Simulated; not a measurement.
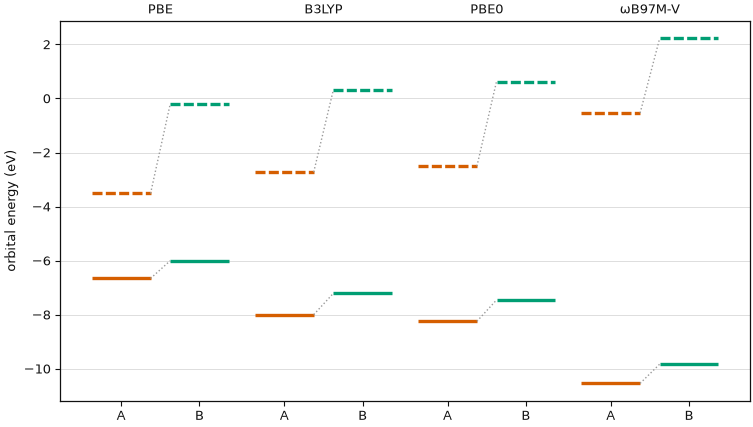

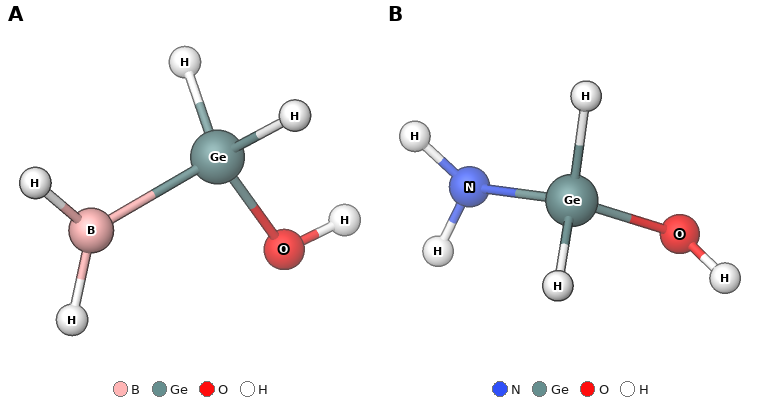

One change: A, BGeH₅O (SMILES [BH2][GeH2][OH]), becomes B, GeNH₅O (SMILES [NH2][GeH2][OH]). BH₂ on Ge is replaced by NH₂. HOMO (solid) and LUMO (dashed) computed in def2-TZVPP at PBE0-D4/def2-TZVP geometries, both minima by their frequencies, gas phase. Empty levels above zero depend strongly on the basis.

What does the change do to HOMO and LUMO?

Answer. PBE: the HOMO rises by 0.65 eV, the LUMO rises by 3.29 eV, and the separation goes from 3.14 to 5.78 eV. B3LYP: the HOMO rises by 0.79 eV, the LUMO rises by 3.04 eV, and the separation goes from 5.27 to 7.52 eV. PBE0: the HOMO rises by 0.79 eV, the LUMO rises by 3.13 eV, and the separation goes from 5.74 to 8.08 eV. ωB97M-V: the HOMO rises by 0.71 eV, the LUMO rises by 2.77 eV, and the separation goes from 10.00 to 12.06 eV.

Do the functionals agree on the effect?

Answer. They agree on the direction for both levels; the HOMO shift lies between 0.65 and 0.79 eV and the LUMO shift between 2.77 and 3.29 eV, while the separations themselves differ by up to 6.9 eV between functionals.
